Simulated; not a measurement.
## Molecular dynamics, with input and output: SiN2H5OF (part 2 of 2)

The same run, continued: SiN2H5OF; RKS BLYP-d3bjatm/6-31G*. The geometry comes from this level: PBE0-D4/def2-TZVP.

Geometry of the input (Å):
```
N  -0.4158  1.4954  -0.0248
Si 0.0634  -0.0964  -0.2983
N  -0.4887  -1.0651  0.9778
O  1.6710  0.0226  -0.5851
F  -0.5539  -0.8271  -1.5866
H  -1.3283  1.7231  0.3273
H  0.0466  2.2720  -0.4641
H  -0.7412  -2.0271  0.8311
H  -0.2389  -0.8737  1.9325
H  2.0688  -0.6749  -1.1069
```

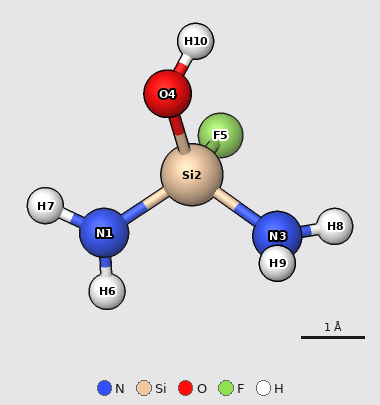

The geometry at step 20 of the log (ball-and-stick view, seen on its broad side; atoms are numbered from 1 in the order of the input).

**Trajectory as extended XYZ, continued**
```
10
Properties=species:S:1:pos:R:3:forces:R:3 step=10 time_fs=5.0 energy=-15705.21198 temperature=181.5
N    -0.4053    1.4988   -0.0421    0.1895   1.1702  -0.0443
Si    0.0640   -0.0918   -0.2936    0.5125  -0.5519  -0.3610
N    -0.5065   -1.0693    0.9650   -0.3854  -1.3763   2.2501
O     1.6975    0.0093   -0.5838    0.6733  -0.1893  -0.3121
F    -0.5763   -0.8226   -1.5763   -0.3129  -0.3896  -0.8413
H    -1.3258    1.7077    0.3392    0.0806   0.2388  -0.1094
H     0.0730    2.2652   -0.5497   -0.5405  -0.4199   0.4664
H    -0.7822   -2.0699    0.9215    0.1649   0.7657  -0.6730
H    -0.2197   -0.9378    1.9546   -0.0396   0.4137  -0.7075
H     2.0867   -0.6975   -1.1540   -0.3423   0.3387   0.3320
10
Properties=species:S:1:pos:R:3:forces:R:3 step=11 time_fs=5.5 energy=-15705.22467 temperature=198.3
N    -0.4039    1.5014   -0.0441   -0.1610   0.3412   0.3900
Si    0.0637   -0.0919   -0.2933    0.5695  -0.5471  -0.3809
N    -0.5084   -1.0704    0.9648   -0.4360  -1.4142   2.0269
O     1.7010    0.0074   -0.5838    0.4681  -0.0296  -0.1638
F    -0.5789   -0.8226   -1.5757   -0.2953  -0.3707  -0.8283
H    -1.3216    1.7072    0.3387   -0.0189   0.2560  -0.0641
H     0.0615    2.2487   -0.5429   -0.0695   0.3390  -0.0227
H    -0.7855   -2.0718    0.9236    0.1759   0.8061  -0.6895
H    -0.2177   -0.9401    1.9469    0.0204   0.4470  -0.4696
H     2.0871   -0.6932   -1.1548   -0.2530   0.1722   0.2019
10
Properties=species:S:1:pos:R:3:forces:R:3 step=12 time_fs=6.0 energy=-15705.21203 temperature=177.3
N    -0.4025    1.5037   -0.0460   -0.6047  -0.5943   0.9206
Si    0.0633   -0.0919   -0.2933    0.6227  -0.5551  -0.3869
N    -0.5104   -1.0717    0.9650   -0.4778  -1.3453   1.6934
O     1.7043    0.0056   -0.5837    0.2531   0.1491   0.0029
F    -0.5815   -0.8228   -1.5750   -0.2794  -0.3539  -0.8198
H    -1.3179    1.7065    0.3381   -0.1069   0.2674  -0.0220
H     0.0495    2.2328   -0.5353    0.4784   1.2183  -0.6025
H    -0.7881   -2.0712    0.9245    0.1599   0.7471  -0.6989
H    -0.2163   -0.9408    1.9370    0.1057   0.4810  -0.1390
H     2.0872   -0.6891   -1.1544   -0.1511  -0.0142   0.0521
10
Properties=species:S:1:pos:R:3:forces:R:3 step=13 time_fs=6.5 energy=-15705.17857 temperature=146.6
N    -0.4013    1.5058   -0.0475   -1.0449  -1.5024   1.4512
Si    0.0631   -0.0918   -0.2933    0.6602  -0.5710  -0.3754
N    -0.5124   -1.0734    0.9656   -0.4989  -1.1559   1.2749
O     1.7076    0.0041   -0.5837    0.0562   0.3091   0.1550
F    -0.5839   -0.8230   -1.5744   -0.2643  -0.3389  -0.8133
H    -1.3147    1.7060    0.3378   -0.1814   0.2752   0.0140
H     0.0389    2.2197   -0.5288    1.0086   2.0750  -1.1754
H    -0.7905   -2.0680    0.9233    0.1184   0.5867  -0.6917
H    -0.2150   -0.9391    1.9263    0.2045   0.5041   0.2454
H     2.0874   -0.6859   -1.1538   -0.0584  -0.1821  -0.0847
10
Properties=species:S:1:pos:R:3:forces:R:3 step=14 time_fs=7.0 energy=-15705.14588 temperature=120.9
N    -0.4004    1.5079   -0.0486   -1.3318  -2.1612   1.8232
Si    0.0629   -0.0918   -0.2935    0.6792  -0.5896  -0.3537
N    -0.5147   -1.0754    0.9666   -0.4869  -0.8597   0.8370
O     1.7108    0.0029   -0.5836   -0.1223   0.4505   0.2917
F    -0.5862   -0.8233   -1.5739   -0.2464  -0.3226  -0.8023
H    -1.3117    1.7059    0.3387   -0.2482   0.2835   0.0450
H     0.0312    2.2126   -0.5253    1.3769   2.6752  -1.5827
H    -0.7923   -2.0632    0.9204    0.0570   0.3466  -0.6681
H    -0.2130   -0.9350    1.9161    0.2978   0.5094   0.6180
H     2.0875   -0.6831   -1.1534    0.0246  -0.3320  -0.2082
10
Properties=species:S:1:pos:R:3:forces:R:3 step=15 time_fs=7.5 energy=-15705.13566 temperature=129.1
N    -0.3997    1.5097   -0.0494   -1.3621  -2.4145   1.9262
Si    0.0628   -0.0916   -0.2939    0.6890  -0.6169  -0.3262
N    -0.5172   -1.0778    0.9677   -0.4316  -0.4758   0.4531
O     1.7138    0.0019   -0.5834   -0.2774   0.5639   0.4038
F    -0.5887   -0.8237   -1.5736   -0.2278  -0.3059  -0.7917
H    -1.3085    1.7060    0.3400   -0.3236   0.2971   0.0780
H     0.0272    2.2123   -0.5256    1.4931   2.8665  -1.7193
H    -0.7946   -2.0573    0.9159   -0.0160   0.0532  -0.6284
H    -0.2094   -0.9287    1.9071    0.3649   0.4865   0.9131
H     2.0880   -0.6815   -1.1525    0.0915  -0.4543  -0.3086
10
Properties=species:S:1:pos:R:3:forces:R:3 step=16 time_fs=8.0 energy=-15705.15387 temperature=148.6
N    -0.3989    1.5113   -0.0499   -1.1106  -2.2458   1.7391
Si    0.0626   -0.0912   -0.2943    0.6962  -0.6624  -0.3062
N    -0.5198   -1.0802    0.9689   -0.3346  -0.0344   0.1598
O     1.7167    0.0009   -0.5831   -0.3978   0.6307   0.4746
F    -0.5912   -0.8241   -1.5734   -0.2070  -0.2859  -0.7761
H    -1.3049    1.7055    0.3407   -0.4308   0.3235   0.1231
H     0.0270    2.2184   -0.5297    1.3520   2.6335  -1.5726
H    -0.7979   -2.0509    0.9094   -0.0923  -0.2625  -0.5743
H    -0.2040   -0.9208    1.8997    0.3956   0.4314   1.1004
H     2.0892   -0.6811   -1.1517    0.1292  -0.5281  -0.3678
10
Properties=species:S:1:pos:R:3:forces:R:3 step=17 time_fs=8.5 energy=-15705.19516 temperature=179.1
N    -0.3982    1.5127   -0.0502   -0.6280  -1.6803   1.2901
Si    0.0623   -0.0905   -0.2948    0.7095  -0.7153  -0.2915
N    -0.5225   -1.0826    0.9702   -0.2006   0.4049   0.0083
O     1.7195    0.0000   -0.5826   -0.4901   0.6584   0.5115
F    -0.5937   -0.8246   -1.5734   -0.1858  -0.2649  -0.7566
H    -1.3015    1.7051    0.3413   -0.5422   0.3558   0.1683
H     0.0306    2.2310   -0.5374    0.9780   2.0050  -1.1601
H    -0.8012   -2.0455    0.9010   -0.1569  -0.5437  -0.5094
H    -0.1971   -0.9127    1.8954    0.3747   0.3409   1.1325
H     2.0912   -0.6805   -1.1523    0.1415  -0.5609  -0.3931
10
Properties=species:S:1:pos:R:3:forces:R:3 step=18 time_fs=9.0 energy=-15705.24184 temperature=237.6
N    -0.3975    1.5140   -0.0502   -0.0722  -0.8505   0.7054
Si    0.0618   -0.0901   -0.2953    0.7386  -0.7473  -0.2733
N    -0.5252   -1.0846    0.9718   -0.0376   0.7830   0.0290
O     1.7223   -0.0008   -0.5818   -0.5498   0.6297   0.5020
F    -0.5960   -0.8249   -1.5735   -0.1702  -0.2503  -0.7425
H    -1.2994    1.7051    0.3431   -0.5854   0.3769   0.1823
H     0.0369    2.2497   -0.5483    0.4590   1.1197  -0.5782
H    -0.8049   -2.0417    0.8903   -0.1913  -0.7295  -0.4293
H    -0.1881   -0.9049    1.8949    0.2878   0.2063   0.9765
H     2.0938   -0.6802   -1.1542    0.1212  -0.5379  -0.3719
10
Properties=species:S:1:pos:R:3:forces:R:3 step=19 time_fs=9.5 energy=-15705.26887 temperature=269.9
N    -0.3967    1.5152   -0.0502    0.3980   0.0194   0.1494
Si    0.0612   -0.0899   -0.2958    0.7733  -0.7707  -0.2524
N    -0.5281   -1.0866    0.9737    0.1496   1.1127   0.1646
O     1.7252   -0.0016   -0.5808   -0.5637   0.5190   0.4232
F    -0.5982   -0.8252   -1.5737   -0.1561  -0.2382  -0.7277
H    -1.2987    1.7058    0.3462   -0.5445   0.3792   0.1593
H     0.0439    2.2721   -0.5609   -0.0601   0.2084   0.0144
H    -0.8093   -2.0396    0.8782   -0.1984  -0.8322  -0.3369
H    -0.1777   -0.8972    1.8974    0.1477   0.0357   0.6872
H     2.0973   -0.6816   -1.1571    0.0542  -0.4333  -0.2811
10
Properties=species:S:1:pos:R:3:forces:R:3 step=20 time_fs=10.0 energy=-15705.26654 temperature=255.7
N    -0.3958    1.5162   -0.0503    0.6707   0.7637  -0.2583
Si    0.0606   -0.0897   -0.2963    0.8008  -0.8029  -0.2229
N    -0.5310   -1.0889    0.9759    0.3473   1.3848   0.3631
O     1.7280   -0.0023   -0.5796   -0.5390   0.3473   0.2897
F    -0.6004   -0.8254   -1.5741   -0.1421  -0.2262  -0.7120
H    -1.2995    1.7075    0.3504   -0.4061   0.3579   0.0929
H     0.0506    2.2939   -0.5729   -0.4786  -0.5506   0.5016
H    -0.8147   -2.0392    0.8668   -0.1777  -0.8504  -0.2374
H    -0.1666   -0.8889    1.9021   -0.0288  -0.1563   0.3202
H     2.1009   -0.6848   -1.1607   -0.0465  -0.2673  -0.1369
10
Properties=species:S:1:pos:R:3:forces:R:3 step=21 time_fs=10.5 energy=-15705.24136 temperature=241.0
N    -0.3946    1.5176   -0.0506    0.7374   1.3354  -0.5016
Si    0.0600   -0.0898   -0.2969    0.8176  -0.8182  -0.1941
N    -0.5339   -1.0908    0.9782    0.5243   1.5368   0.5943
O     1.7307   -0.0027   -0.5785   -0.5064   0.1653   0.1463
F    -0.6027   -0.8259   -1.5745   -0.1261  -0.2124  -0.6917
H    -1.3023    1.7101    0.3559   -0.1645   0.3133  -0.0217
H     0.0566    2.3131   -0.5839   -0.7884  -1.1253   0.8680
H    -0.8207   -2.0410    0.8564   -0.1205  -0.7505  -0.1319
H    -0.1547   -0.8811    1.9083   -0.2244  -0.3514  -0.0821
H     2.1040   -0.6887   -1.1642   -0.1489  -0.0929   0.0146
10
Properties=species:S:1:pos:R:3:forces:R:3 step=22 time_fs=11.0 energy=-15705.20319 temperature=209.4
N    -0.3931    1.5193   -0.0508    0.6764   1.7287  -0.6218
Si    0.0595   -0.0902   -0.2974    0.8249  -0.8086  -0.1762
N    -0.5371   -1.0923    0.9804    0.6497   1.5603   0.7746
O     1.7333   -0.0032   -0.5774   -0.4816  -0.0006   0.0173
F    -0.6050   -0.8267   -1.5754   -0.1061  -0.1941  -0.6614
H    -1.3058    1.7131    0.3621    0.1119   0.2590  -0.1541
H     0.0609    2.3292   -0.5932   -0.9986  -1.5286   1.1232
H    -0.8269   -2.0447    0.8455   -0.0319  -0.5498  -0.0172
H    -0.1432   -0.8747    1.9142   -0.4055  -0.5301  -0.4348
H     2.1069   -0.6931   -1.1668   -0.2391   0.0637   0.1504
10
Properties=species:S:1:pos:R:3:forces:R:3 step=23 time_fs=11.5 energy=-15705.16508 temperature=184.4
N    -0.3914    1.5210   -0.0511    0.5313   1.9675  -0.6440
Si    0.0590   -0.0907   -0.2980    0.8258  -0.8000  -0.1561
N    -0.5402   -1.0937    0.9828    0.7085   1.4709   0.8326
O     1.7358   -0.0035   -0.5767   -0.4644  -0.1566  -0.1017
F    -0.6073   -0.8276   -1.5763   -0.0847  -0.1741  -0.6270
H    -1.3090    1.7163    0.3682    0.3752   0.2007  -0.2803
H     0.0624    2.3408   -0.5999   -1.1106  -1.7700   1.2713
H    -0.8334   -2.0500    0.8341    0.0815  -0.2703   0.1060
H    -0.1324   -0.8704    1.9181   -0.5448  -0.6767  -0.6751
H     2.1089   -0.6981   -1.1688   -0.3178   0.2085   0.2744
10
Properties=species:S:1:pos:R:3:forces:R:3 step=24 time_fs=12.0 energy=-15705.13687 temperature=163.4
N    -0.3893    1.5228   -0.0514    0.3281   2.0731  -0.5883
Si    0.0584   -0.0912   -0.2986    0.8312  -0.7953  -0.1281
N    -0.5432   -1.0948    0.9855    0.7151   1.2972   0.8015
O     1.7384   -0.0036   -0.5759   -0.4669  -0.2887  -0.1994
F    -0.6097   -0.8284   -1.5772   -0.0648  -0.1549  -0.5944
H    -1.3112    1.7203    0.3737    0.6058   0.1380  -0.3895
H     0.0608    2.3475   -0.6037   -1.1322  -1.8666   1.3221
H    -0.8398   -2.0567    0.8237    0.2084   0.0563   0.2277
H    -0.1221   -0.8687    1.9204   -0.6460  -0.7864  -0.8269
H     2.1100   -0.7025   -1.1707   -0.3786   0.3273   0.3754
10
Properties=species:S:1:pos:R:3:forces:R:3 step=25 time_fs=12.5 energy=-15705.12469 temperature=152.9
N    -0.3870    1.5246   -0.0518    0.1164   2.0434  -0.4833
Si    0.0577   -0.0918   -0.2990    0.8413  -0.7870  -0.1006
N    -0.5461   -1.0957    0.9884    0.6845   1.0883   0.7046
O     1.7410   -0.0040   -0.5751   -0.4956  -0.3787  -0.2616
F    -0.6120   -0.8292   -1.5781   -0.0449  -0.1350  -0.5596
H    -1.3119    1.7249    0.3777    0.7710   0.0795  -0.4657
H     0.0569    2.3491   -0.6047   -1.0772  -1.8322   1.2865
H    -0.8451   -2.0637    0.8150    0.3284   0.3725   0.3359
H    -0.1131   -0.8698    1.9212   -0.7065  -0.8552  -0.8975
H     2.1114   -0.7055   -1.1720   -0.4175   0.4044   0.4413
10
Properties=species:S:1:pos:R:3:forces:R:3 step=26 time_fs=13.0 energy=-15705.13318 temperature=160.4
N    -0.3846    1.5264   -0.0522   -0.0898   1.8601  -0.3264
Si    0.0570   -0.0925   -0.2994    0.8520  -0.7779  -0.0708
N    -0.5488   -1.0965    0.9917    0.6223   0.8957   0.5141
O     1.7437   -0.0049   -0.5743   -0.5610  -0.4033  -0.2681
F    -0.6143   -0.8299   -1.5791   -0.0253  -0.1147  -0.5234
H    -1.3105    1.7293    0.3809    0.8568   0.0324  -0.5026
H     0.0505    2.3459   -0.6022   -0.9452  -1.6573   1.1563
H    -0.8487   -2.0700    0.8076    0.4253   0.6291   0.4239
H    -0.1053   -0.8735    1.9193   -0.7122  -0.8818  -0.8554
H     2.1129   -0.7073   -1.1718   -0.4229   0.4177   0.4524
10
Properties=species:S:1:pos:R:3:forces:R:3 step=27 time_fs=13.5 energy=-15705.15779 temperature=176.2
N    -0.3825    1.5285   -0.0528   -0.2828   1.5097  -0.1170
Si    0.0564   -0.0932   -0.2998    0.8639  -0.7637  -0.0331
N    -0.5516   -1.0972    0.9951    0.5457   0.7587   0.2543
O     1.7464   -0.0060   -0.5736   -0.6648  -0.3590  -0.2156
F    -0.6162   -0.8305   -1.5801   -0.0079  -0.0958  -0.4890
H    -1.3066    1.7333    0.3833    0.8523   0.0016  -0.4950
H     0.0419    2.3386   -0.5966   -0.7343  -1.3342   0.9258
H    -0.8514   -2.0741    0.8009    0.4906   0.7970   0.4907
H    -0.0988   -0.8793    1.9151   -0.6716  -0.8767  -0.7254
H     2.1139   -0.7080   -1.1698   -0.3910   0.3623   0.4043
10
Properties=species:S:1:pos:R:3:forces:R:3 step=28 time_fs=14.0 energy=-15705.18961 temperature=211.3
N    -0.3807    1.5308   -0.0535   -0.4773   0.9861   0.1541
Si    0.0557   -0.0938   -0.3004    0.8710  -0.7328   0.0172
N    -0.5545   -1.0976    0.9987    0.4575   0.6864  -0.0623
O     1.7490   -0.0073   -0.5729   -0.8051  -0.2497  -0.1072
F    -0.6180   -0.8309   -1.5815    0.0091  -0.0782  -0.4528
H    -1.3014    1.7374    0.3836    0.7732  -0.0186  -0.4473
H     0.0317    2.3282   -0.5884   -0.4433  -0.8578   0.5889
H    -0.8530   -2.0754    0.7951    0.5182   0.8615   0.5297
H    -0.0941   -0.8878    1.9096   -0.5830  -0.8372  -0.5183
H     2.1138   -0.7078   -1.1658   -0.3202   0.2403   0.2980
10
Properties=species:S:1:pos:R:3:forces:R:3 step=29 time_fs=14.5 energy=-15705.21529 temperature=231.8
N    -0.3793    1.5333   -0.0543   -0.6699   0.2756   0.4899
Si    0.0551   -0.0946   -0.3012    0.8745  -0.6877   0.0810
N    -0.5570   -1.0979    1.0027    0.3357   0.6543  -0.4609
O     1.7516   -0.0086   -0.5721   -0.9759  -0.0852   0.0469
F    -0.6196   -0.8313   -1.5831    0.0265  -0.0615  -0.4136
H    -1.2949    1.7411    0.3822    0.6146  -0.0233  -0.3581
H     0.0206    2.3157   -0.5783   -0.0718  -0.2192   0.1416
H    -0.8530   -2.0744    0.7910    0.5124   0.8433   0.5392
H    -0.0917   -0.8989    1.9028   -0.4291  -0.7579  -0.2095
H     2.1130   -0.7070   -1.1603   -0.2170   0.0616   0.1436
10
Properties=species:S:1:pos:R:3:forces:R:3 step=30 time_fs=15.0 energy=-15705.21962 temperature=225.4
N    -0.3785    1.5357   -0.0550   -0.7963  -0.5610   0.8351
Si    0.0546   -0.0953   -0.3021    0.8783  -0.6331   0.1475
N    -0.5592   -1.0976    1.0070    0.1823   0.6406  -0.9092
O     1.7542   -0.0098   -0.5715   -1.1460   0.0827   0.2018
F    -0.6211   -0.8318   -1.5849    0.0445  -0.0452  -0.3708
H    -1.2862    1.7441    0.3796    0.3450  -0.0016  -0.2138
H     0.0095    2.3030   -0.5683    0.3445   0.5168  -0.3716
H    -0.8520   -2.0718    0.7881    0.4848   0.7757   0.5273
H    -0.0910   -0.9117    1.8958   -0.2260  -0.6538   0.1670
H     2.1116   -0.7063   -1.1550   -0.1110  -0.1211  -0.0134
```

**Results in brief**

```csv
quantity,value
outcome,finished
mean temperature over the second half,199 K
trajectory,"30 steps, 15 fs"
ensemble,nvt_langevin
temperature in the input,300 K
time step,0.5 fs
potential energy (last step),−15705.2199 eV
mean-field energy (last step),−15704.8291 eV
dispersion energy (last step),−0.3908 eV
SCF solution under orbital rotations (last step),stable
largest force (length of the vector) (last step),1.283 eV/Å
dipole moment (last step),0.74 D
hardware,"4 threads of Arm Neoverse V1, 23 GiB of memory available, shared host"
wall time,26 s (CPU time 94 s)
peak memory,0.42 GiB
```

**Notes**

So short a trajectory is not equilibrated. The logged temperature at the start can lie below the typed one, since it is counted over all degrees of freedom. The mean temperature stays far from the 300 K of the thermostat over the second half: the run isn't equilibrated.
